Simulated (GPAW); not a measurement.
**Settings that the conductance of a Sn chain with one bond drawn out by 1.4 Å needs**

Aim: the cheapest settings that leave the conductance of a Sn chain with one bond drawn out by 1.4 Å unchanged.

Main program and level: GPAW 26.7.0; GPAW LCAO, PAW setups; Landauer transmission from Green's functions with principal layers (ASE), zero bias.

### 1. Set-up

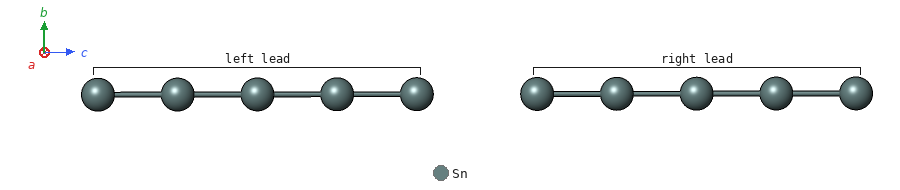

Start, viewed from the side, with the c axis across the page; tin teal.

The cell holds 10 atoms: 10 Sn. Its edges and angles: a = 9.000 Å, b = 9.000 Å, c = 28.900 Å, α = 90.0°, β = 90.0°, γ = 90.0°. Regions: left lead, 5 atoms (5 Sn); right lead, 5 atoms (5 Sn). Vacuum lies along a and b. The structure is stacked along c, and the current runs across the ab planes.

### 2. The reference run

All settings start at ordinary values; they are then varied in turn, with meshes following the cell where its length changes.

File run.py:

```python
import json
import numpy as np
from ase import Atoms
from ase.transport.calculators import TransportCalculator
from gpaw import GPAW, FermiDirac
from gpaw.lcao.tools import get_lcao_hamiltonian
from scipy.linalg import eigh

# The junction with lead layers at both ends, along the third cell vector
device = Atoms(
    ['Sn', 'Sn', 'Sn', 'Sn', 'Sn', 'Sn', 'Sn', 'Sn', 'Sn', 'Sn'],
    positions=[
        [4.50000, 4.50000, 1.37500],
        [4.50000, 4.50000, 4.12500],
        [4.50000, 4.50000, 6.87500],
        [4.50000, 4.50000, 9.62500],
        [4.50000, 4.50000, 12.37500],
        [4.50000, 4.50000, 16.52500],
        [4.50000, 4.50000, 19.27500],
        [4.50000, 4.50000, 22.02500],
        [4.50000, 4.50000, 24.77500],
        [4.50000, 4.50000, 27.52500]],
    cell=[[9.0, 0.0, 0.0], [0.0, 9.0, 0.0], [0.0, 0.0, 28.9]],
    pbc=True)

# One principal layer of the lead: the first 3 atoms of the device
lead = Atoms(
    ['Sn', 'Sn', 'Sn'],
    positions=[
        [4.50000, 4.50000, 1.37500],
        [4.50000, 4.50000, 4.12500],
        [4.50000, 4.50000, 6.87500]],
    cell=[[9.0, 0.0, 0.0], [0.0, 9.0, 0.0], [0.0, 0.0, 8.25]],
    pbc=True)

settings = dict(mode='lcao', basis='szp(dzp)', xc='LDA', h=0.2,
                occupations=FermiDirac(0.1), maxiter=250,
                mixer=dict(beta=0.1, nmaxold=8, weight=100.0),
                convergence=dict(density=0.0001))
energies = np.arange(-2, 2 + 1e-9, 0.05)
eta = 0.0001
n1, n2 = 1, 1
# k and -k transmit alike, so half of the mesh across the current serves
mesh = [(i, j) for i in range(n1) for j in range(n2) if (i, j) <= (-i % n1, -j % n2)]
weights = np.array([1 if (i, j) == (-i % n1, -j % n2) else 2 for i, j in mesh]) / (n1 * n2)


def ground_state(atoms, size, txt):
    atoms.calc = GPAW(kpts={'size': size, 'gamma': True}, symmetry={'tolerance': 1e-3}, txt=txt, **settings)
    atoms.get_potential_energy()
    return atoms.calc.get_fermi_level()


def blocks(atoms, fermi, points, nz, cells):
    """H - E_F S and S between cell 0 and the cells above it, at each point across the current."""
    kz = np.arange(nz) / nz
    calc = atoms.calc.fixed_density(kpts=[(*k, z) for k in points for z in kz], symmetry='off', txt=None)
    H, S = get_lcao_hamiltonian(calc)
    H = (H - fermi * S).reshape(len(H), len(points), nz, *S.shape[1:])
    S = S.reshape(H.shape[1:])
    phases = [np.exp(-2j * np.pi * kz * R) / nz for R in cells]
    return [(np.einsum('skzij,z->ksij', H, p), np.einsum('kzij,z->kij', S, p)) for p in phases]


def pair(a, b):
    return np.block([[a, b], [b.T.conj(), a]])


def count_channels(h, s, cells, nk=240):
    """Half the number of times that the lead's bands cross each energy, unfolded to its shortest repeat."""
    b = len(h) // cells
    bands = []
    for k in (np.arange(nk + 1) + 0.5) / nk:
        hk, sk = h[:b, :b].copy(), s[:b, :b].copy()
        for R in range(1, cells):
            phase, block = np.exp(2j * np.pi * k * R), slice(R * b, (R + 1) * b)
            hk += h[:b, block] * phase + (h[:b, block] * phase).T.conj()
            sk += s[:b, block] * phase + (s[:b, block] * phase).T.conj()
        bands.append(eigh(hk, sk, eigvals_only=True))
    below = np.array(bands)[:, :, None] < energies
    return (below[1:] != below[:-1]).sum((0, 1)) / 2


fermi_lead = ground_state(lead, (1, 1, 14), 'lead.txt')
fermi_device = ground_state(device, (1, 1, 3), 'device.txt')
T, channels, eigen, tail, misfit, shifts = [], [], [], 0.0, 0.0, []
for first in range(0, len(mesh), 1111):
    points = [(i / n1, j / n2) for i, j in mesh[first:first + 1111]]
    (H0k, S0k), (H1k, S1k), (H2k, _) = blocks(lead, fermi_lead, points, 5, range(3))
    [(Hk, Sk)] = blocks(device, fermi_device, points, 2, [0])
    tail = max(tail, abs(H2k).max())
    for H0, S0, H1, S1, H, S in zip(H0k, S0k, H1k, S1k, Hk, Sk):
        n = len(S0)
        # Shift the lead onto the potential of the device's first layer
        shift = ((H[:, 0, 0] - H0[:, 0, 0]) / S0[0, 0]).real.mean()
        shifts.append(shift)
        misfit = max(misfit, abs(H[:, :n, :n] - H0 - shift * S0).max())
        Tk, Ck, Ek = [], [], []
        for s in range(len(H)):
            t = s % len(H0)  # a lead without moments serves both spins
            h1, s1 = pair(H0[t] + shift * S0, H1[t] + shift * S1), pair(S0, S1)
            leads = dict(h1=h1, s1=s1, energies=energies, eta=eta, eta1=eta, eta2=eta)
            calc = TransportCalculator(h=H[s], s=S, eigenchannels=0, **leads)
            Tk.append(calc.get_transmission())
            Ck.append(count_channels(h1, s1, 6))
        T.append(Tk)
        channels.append(Ck)
        eigen.append(Ek)
T, channels = np.array(T), np.array(channels)
mean, open_channels = np.einsum('kse,k->se', T, weights), np.einsum('kse,k->se', channels, weights)

print(f'basis functions: device {len(S)}, principal layer {n}')
print(f'Fermi level: lead {fermi_lead:.4f} eV, device {fermi_device:.4f} eV; lead shifted by {np.mean(shifts):.4f} eV')
print(f'largest coupling past the next layer {tail:.2e} eV, largest misfit of the first layer {misfit:.3f} eV')
print('  E-E_F (eV)   ' + 'T (one spin)  channels')
for e, t, c in zip(energies, mean.T, open_channels.T):
    print(f'{e:10.3f}  ', *[f'{x:11.4e}' for x in t], *[f'{x:9.4f}' for x in c])

kT = 8.617333e-5 * 200
fine = np.linspace(energies[0], energies[-1], 4001)
both = np.exp(np.interp(fine, energies, np.log(np.maximum(mean.sum(0) * 2 / len(mean), 1e-30))))
fermi = lambda mu: 1 / (1 + np.exp(np.clip((fine - mu) / kT, -200, 200)))
slope = fermi(0) * (1 - fermi(0)) / kT
G = np.trapezoid(both * slope, fine) / 2
seebeck = -np.trapezoid(both * slope * fine, fine) / (2 * G * 200) * 1e6
print(f'conductance at 200 K: {G:.5g} G0 a cell; thermopower {seebeck:.4g} uV/K')
bias = [0.1, 0.2, 0.5, 1.0, 1.5, 2.0]
current = [38.74 * np.trapezoid(both * (fermi(V / 2) - fermi(-V / 2)), fine) for V in bias]
for V, I in zip(bias, current):
    print(f'current from the zero-bias T(E) at {V} V: {I:.5g} uA')
zero = abs(energies).argmin()
json.dump(dict(energies=energies.tolist(), T=mean.tolist(), channels=open_channels.tolist(), G=G, seebeck=seebeck,
               bias=bias, current=current, tail=tail, misfit=misfit, shift=np.mean(shifts), n_device=len(S), n_lead=n,
               fermi=[fermi_lead, fermi_device], energy=device.get_potential_energy(),
               moments=device.get_magnetic_moments().tolist(), mesh=mesh, weights=weights.tolist(),
               T_k=T[:, :, zero].tolist(), eigen=np.array(eigen[0]).tolist()), open('result.json', 'w'))
```

Launch:

```sh
OMP_NUM_THREADS=1 OPENBLAS_NUM_THREADS=2 python run.py
```

What it wrote:

```text
basis functions: device 140, principal layer 42
Fermi level: lead -3.4937 eV, device -3.4520 eV; lead shifted by -0.0050 eV
largest coupling past the next layer 3.66e-07 eV, largest misfit of the first layer 0.082 eV
  E-E_F (eV)   T (one spin)  [channel counts left out]
    -2.000    2.1512e-01
    -1.950    2.2146e-01
    -1.900    2.2745e-01
    -1.850    2.3314e-01
    -1.800    2.3856e-01
    -1.750    2.4377e-01
    -1.700    2.4878e-01
    -1.650    2.5363e-01
    -1.600    2.5834e-01
    -1.550    2.6293e-01
    -1.500    2.6741e-01
    -1.450    2.7181e-01
    -1.400    2.7613e-01
    -1.350    2.8039e-01
    -1.300    2.8460e-01
    -1.250    2.8876e-01
[...]
1.650    6.7031e-01
     1.700    6.7249e-01
     1.750    6.7442e-01
     1.800    6.7609e-01
     1.850    6.7748e-01
     1.900    6.7856e-01
     1.950    6.7930e-01
     2.000    6.7968e-01
conductance at 200 K: 0.79326 G0 a cell; thermopower -1.036 uV/K
current from the zero-bias T(E) at 0.1 V: 6.1342 uA
current from the zero-bias T(E) at 0.2 V: 12.198 uA
current from the zero-bias T(E) at 0.5 V: 29.422 uA
current from the zero-bias T(E) at 1.0 V: 53.956 uA
current from the zero-bias T(E) at 1.5 V: 74.506 uA
current from the zero-bias T(E) at 2.0 V: 93.088 uA
```

It took 23 s on 2 threads of Intel Xeon 6975P-C (Granite Rapids), shared host; peak memory 0.96 GiB.

Numbers from this step:

```yaml
conductance: 0.7933 G₀
largest_coupling_past_the_next_principal_layer: 3.66e-7 eV
largest_misfit_of_the_first_principal_layer: 0.08151 eV
shift_that_aligns_the_lead: -0.004953 eV
basis_functions_of_the_junction: 140
basis_functions_of_a_principal_layer: 42
transmission_at_the_fermi_level_one_spin: 0.7959
```

One spin. Table of transmission, zone mean by energy, zero at the Fermi level:

| energy (eV) | transmission, zone mean |
| --- | --- |
| -2.0000 | 0.215 |
| -1.7500 | 0.244 |
| -1.5000 | 0.267 |
| -1.2500 | 0.289 |
| -1.0000 | 0.309 |
| -0.7500 | 0.337 |
| -0.5000 | 0.472 |
| -0.2500 | 0.650 |
| 0.0000 | 0.796 |
| 0.0500 | 0.799 |
| 0.2500 | 0.752 |
| 0.5000 | 0.676 |
| 0.7500 | 0.642 |
| 1.0000 | 0.638 |
| 1.2500 | 0.648 |
| 1.5000 | 0.663 |
| 1.7500 | 0.674 |
| 2.0000 | 0.680 |

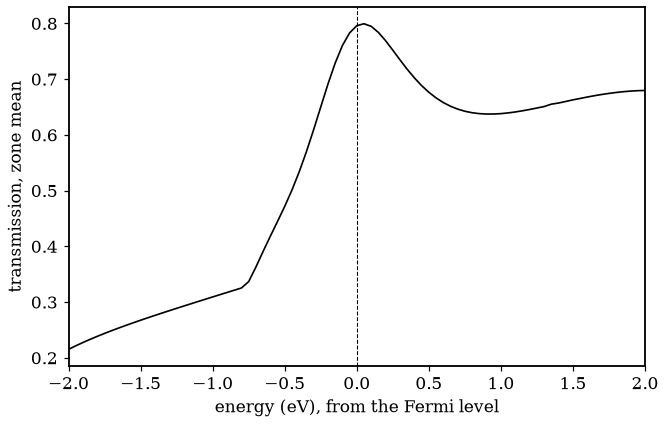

Transmission, zone mean against energy.

Not self-consistent under bias; the bias window is split evenly. The current through one cell, from the zero-bias transmission by bias:

| bias (V) | current through one cell, from the zero-bias transmission (μA) |
| --- | --- |
| 0.100 | 6.13 |
| 0.200 | 12.2 |
| 0.500 | 29.4 |
| 1.000 | 54.0 |
| 1.500 | 74.5 |
| 2.000 | 93.1 |

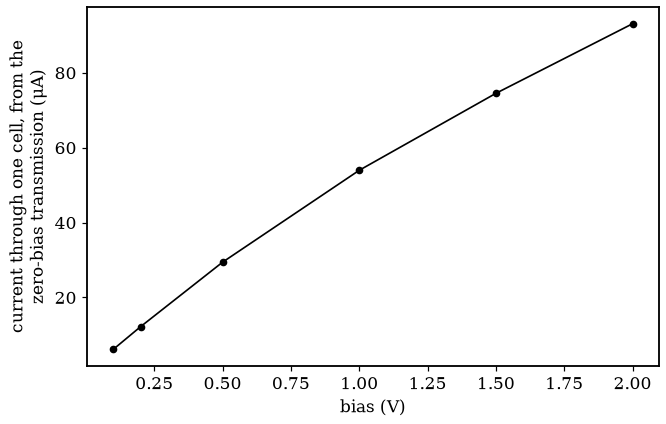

Current through one cell, from the zero-bias transmission, plotted against bias.

Couplings past the next layer reach 3.7e-7 eV, small enough to drop; the matrix elements of the cell's first layer differ from the bulk lead's by up to 0.082 eV. That layer keeps its own values in the calculation, and only beyond it is the lead taken as perfect. The Fermi levels of lead and junction count from different zeros of potential, one for each periodic cell; with both set to zero, the small remaining shift is what aligns them. By hand: G = 0.7933 × 77.48 μS = 61.5 μS, a resistance of 16.3 kΩ; at 0.1 V a linear junction would pass 6.15 μA, and the integral over the bias window gives 6.13 μA.

### 3. Varying the k-points along the lead: lead_nz = 2

The lead's own mesh along the current sets its density and potential; where the lead is aligned to the junction's end layer, a rigid shift drops out.

Edit run.py of step 2 so:

```diff
@@ -83,3 +83,3 @@
 
-fermi_lead = ground_state(lead, (1, 1, 14), 'lead.txt')
+fermi_lead = ground_state(lead, (1, 1, 2), 'lead.txt')
 fermi_device = ground_state(device, (1, 1, 3), 'device.txt')
```

What it wrote:

```text
basis functions: device 140, principal layer 42
Fermi level: lead -3.7270 eV, device -3.4520 eV; lead shifted by 0.0249 eV
largest coupling past the next layer 3.61e-07 eV, largest misfit of the first layer 0.173 eV
  E-E_F (eV)   T (one spin)  channels
    -2.000    2.0530e-01    1.0000
    -1.950    2.1330e-01    1.0000
    -1.900    2.2103e-01    1.0000
    -1.850    2.2851e-01    1.0000
    -1.800    2.3573e-01    1.0000
    -1.750    2.4270e-01    1.0000
    -1.700    2.4943e-01    1.0000
    -1.650    2.5590e-01    1.0000
    -1.600    2.6211e-01    1.0000
    -1.550    2.6807e-01    1.0000
    -1.500    2.7378e-01    1.0000
    -1.450    2.7923e-01    1.0000
    -1.400    2.8443e-01    1.0000
    -1.350    2.8938e-01    1.0000
    -1.300    2.9409e-01    1.0000
    -1.250    2.9857e-01    1.0000
[...]
1.650    6.9197e-01    3.0000
     1.700    6.8739e-01    3.0000
     1.750    6.8201e-01    3.0000
     1.800    6.7628e-01    3.0000
     1.850    6.7060e-01    3.0000
     1.900    6.6532e-01    3.0000
     1.950    6.6075e-01    3.0000
     2.000    6.5709e-01    3.0000
conductance at 200 K: 0.72675 G0 a cell; thermopower -2.627 uV/K
current from the zero-bias T(E) at 0.1 V: 5.6332 uA
current from the zero-bias T(E) at 0.2 V: 11.279 uA
current from the zero-bias T(E) at 0.5 V: 28.297 uA
current from the zero-bias T(E) at 1.0 V: 54.108 uA
current from the zero-bias T(E) at 1.5 V: 73.858 uA
current from the zero-bias T(E) at 2.0 V: 92.176 uA
```

It took 22 s on 2 threads; peak memory 0.96 GiB.

This step gave:

```
conductance                                             : 0.7267 G₀
thermopower                                             : -2.627 μV/K
largest coupling past the next principal layer          : 3.61e-7 eV
largest misfit of the first principal layer             : 0.1733 eV
shift that aligns the lead                              : 0.02494 eV
transmission at the Fermi level (one spin)              : 0.7262
open channels of the lead at the Fermi level (one spin) : 3
```

One spin. Transmission, zone mean against energy, zero at the Fermi level:

| energy (eV) | transmission, zone mean |
| --- | --- |
| -2.000 | 0.205 |
| -1.500 | 0.274 |
| -1.000 | 0.318 |
| -0.500 | 0.444 |
| 0.000 | 0.726 |
| 0.200 | 0.789 |
| 0.500 | 0.687 |
| 1.000 | 0.626 |
| 1.500 | 0.697 |
| 2.000 | 0.657 |

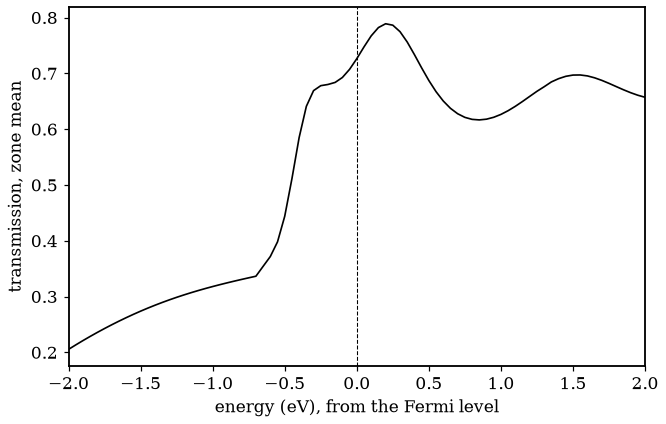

Transmission, zone mean, plotted against energy.

Crossings of the lead's bands, unfolded to its shortest repeat. Open channels, zone mean against energy, zero at the Fermi level:

| energy (eV) | open channels, zone mean |
| --- | --- |
| -2.0000 | 1 |
| -1.7500 | 1 |
| -1.5000 | 1 |
| -1.2500 | 1 |
| -1.0000 | 1 |
| -0.7500 | 1 |
| -0.5000 | 3 |
| -0.2500 | 3 |
| 0.0000 | 3 |
| 0.2500 | 3 |
| 0.5000 | 3 |
| 0.7500 | 3 |
| 1.0000 | 3 |
| 1.2500 | 3 |
| 1.5000 | 3 |
| 1.7500 | 3 |
| 2.0000 | 3 |

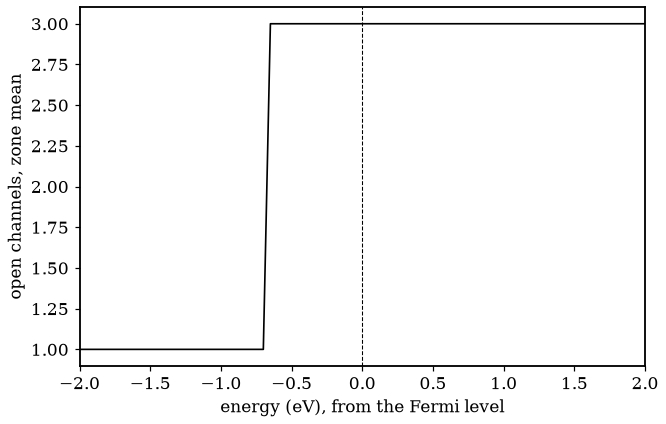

Open channels, zone mean, plotted against energy.

Not self-consistent under bias; the bias window is split evenly. Current through one cell, from the zero-bias transmission against bias:

| bias (V) | current through one cell, from the zero-bias transmission (μA) |
| --- | --- |
| 0.100 | 5.63 |
| 0.200 | 11.3 |
| 0.500 | 28.3 |
| 1.000 | 54.1 |
| 1.500 | 73.9 |
| 2.000 | 92.2 |

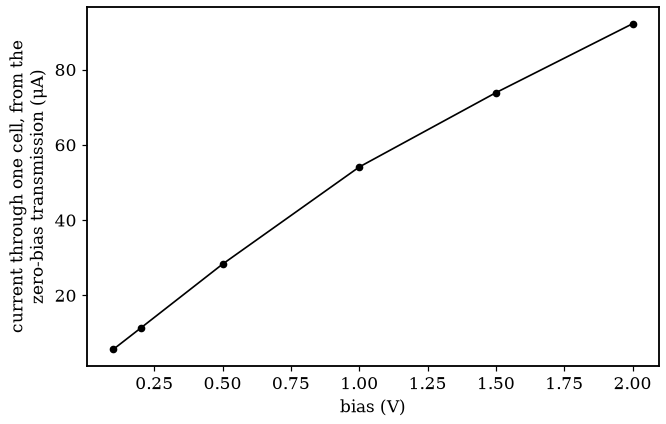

Current through one cell, from the zero-bias transmission against bias.

The conductance, 0.727 G₀, lies 8.4 % below that of the base run.

### 4. K-points along the lead: lead_nz = 4

Edit run.py of step 3 so:

```diff
@@ -83,3 +83,3 @@
 
-fermi_lead = ground_state(lead, (1, 1, 2), 'lead.txt')
+fermi_lead = ground_state(lead, (1, 1, 4), 'lead.txt')
 fermi_device = ground_state(device, (1, 1, 3), 'device.txt')
```

What it wrote:

```text
basis functions: device 140, principal layer 42
Fermi level: lead -3.5460 eV, device -3.4520 eV; lead shifted by -0.0892 eV
largest coupling past the next layer 3.69e-07 eV, largest misfit of the first layer 0.089 eV
  E-E_F (eV)   T (one spin)  [channel counts left out]
    -2.000    2.1643e-01
    -1.950    2.2254e-01
    -1.900    2.2829e-01
    -1.850    2.3373e-01
    -1.800    2.3892e-01
    -1.750    2.4389e-01
    -1.700    2.4868e-01
    -1.650    2.5332e-01
    -1.600    2.5784e-01
    -1.550    2.6225e-01
    -1.500    2.6658e-01
    -1.450    2.7084e-01
    -1.400    2.7505e-01
    -1.350    2.7923e-01
    -1.300    2.8338e-01
    -1.250    2.8750e-01
[...]
1.650    6.6761e-01
     1.700    6.7054e-01
     1.750    6.7333e-01
     1.800    6.7592e-01
     1.850    6.7821e-01
     1.900    6.8015e-01
     1.950    6.8163e-01
     2.000    6.8259e-01
conductance at 200 K: 0.80135 G0 a cell; thermopower -0.8445 uV/K
current from the zero-bias T(E) at 0.1 V: 6.1949 uA
current from the zero-bias T(E) at 0.2 V: 12.309 uA
current from the zero-bias T(E) at 0.5 V: 29.556 uA
current from the zero-bias T(E) at 1.0 V: 53.962 uA
current from the zero-bias T(E) at 1.5 V: 74.56 uA
current from the zero-bias T(E) at 2.0 V: 93.166 uA
```

Wall time 22 s (2 threads); peak memory 0.96 GiB.

This step gave:

| Property | Result |
| --- | --- |
| conductance | 0.8013 G₀ |
| largest coupling past the next principal layer | 3.69e-7 eV |
| largest misfit of the first principal layer | 0.08864 eV |
| shift that aligns the lead | -0.08925 eV |
| transmission at the Fermi level (one spin) | 0.8044 |

One spin. The transmission, zone mean by energy, zero at the Fermi level:

| energy (eV) | transmission, zone mean |
| --- | --- |
| -2.0000 | 0.216 |
| -1.7500 | 0.244 |
| -1.5000 | 0.267 |
| -1.2500 | 0.288 |
| -1.0000 | 0.308 |
| -0.7500 | 0.335 |
| -0.5000 | 0.474 |
| -0.2500 | 0.647 |
| 0.0000 | 0.804 |
| 0.0500 | 0.806 |
| 0.2500 | 0.748 |
| 0.5000 | 0.675 |
| 0.7500 | 0.645 |
| 1.0000 | 0.640 |
| 1.2500 | 0.646 |
| 1.5000 | 0.660 |
| 1.7500 | 0.673 |
| 2.0000 | 0.683 |

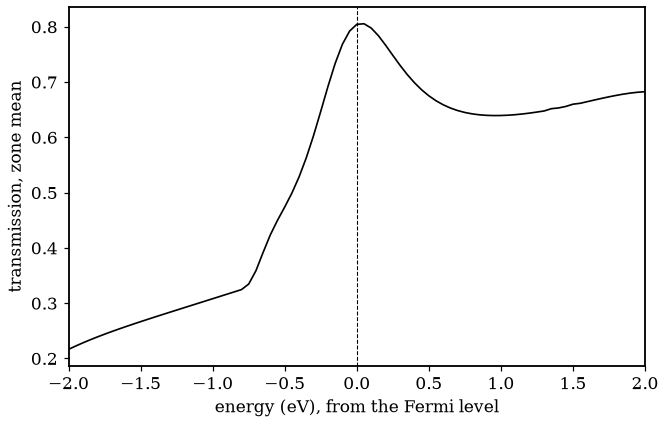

Transmission, zone mean against energy.

Not self-consistent under bias; the bias window is split evenly. The current through one cell, from the zero-bias transmission by bias:

| bias (V) | current through one cell, from the zero-bias transmission (μA) |
| --- | --- |
| 0.100 | 6.19 |
| 0.200 | 12.3 |
| 0.500 | 29.6 |
| 1.000 | 54.0 |
| 1.500 | 74.6 |
| 2.000 | 93.2 |

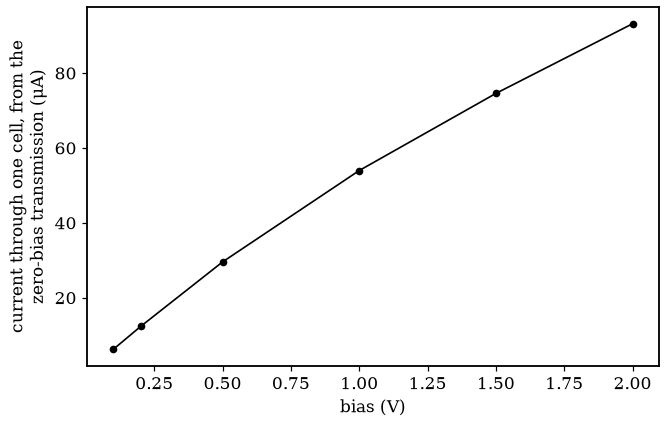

Current through one cell, from the zero-bias transmission against bias.

The conductance, 0.801 G₀, lies 1.0 % above that of the base run.

### 5. Varying the k-points along the lead: lead_nz = 8

Edit run.py of step 4 so:

```diff
@@ -83,3 +83,3 @@
 
-fermi_lead = ground_state(lead, (1, 1, 4), 'lead.txt')
+fermi_lead = ground_state(lead, (1, 1, 8), 'lead.txt')
 fermi_device = ground_state(device, (1, 1, 3), 'device.txt')
```

What it wrote:

```text
basis functions: device 140, principal layer 42
Fermi level: lead -3.4930 eV, device -3.4520 eV; lead shifted by 0.0334 eV
largest coupling past the next layer 3.65e-07 eV, largest misfit of the first layer 0.079 eV
  E-E_F (eV)   T (one spin)  [channel counts left out]
    -2.000    2.1370e-01
    -1.950    2.2029e-01
    -1.900    2.2654e-01
[...]
1.950    6.7654e-01
     2.000    6.7627e-01
conductance at 200 K: 0.78381 G0 a cell; thermopower -1.261 uV/K
current from the zero-bias T(E) at 0.1 V: 6.0631 uA
current from the zero-bias T(E) at 0.2 V: 12.069 uA
current from the zero-bias T(E) at 0.5 V: 29.266 uA
current from the zero-bias T(E) at 1.0 V: 53.959 uA
current from the zero-bias T(E) at 1.5 V: 74.456 uA
current from the zero-bias T(E) at 2.0 V: 93.007 uA
```

It took 22 s on 2 threads; peak memory 0.96 GiB.

The conductance, 0.784 G₀, lies 1.2 % below that of the base run.

(Continued in part 2 of 5.)

[Logs are printed without paths, hosts, clocks, repeated set-up lines and the standing remarks that a program may print on its own settings, such as how far it seeks lower states.]

[Hosts, paths, dates, database ids (printed as entryN), source tags and the programs' standing remarks are cut or masked in the printed files.]
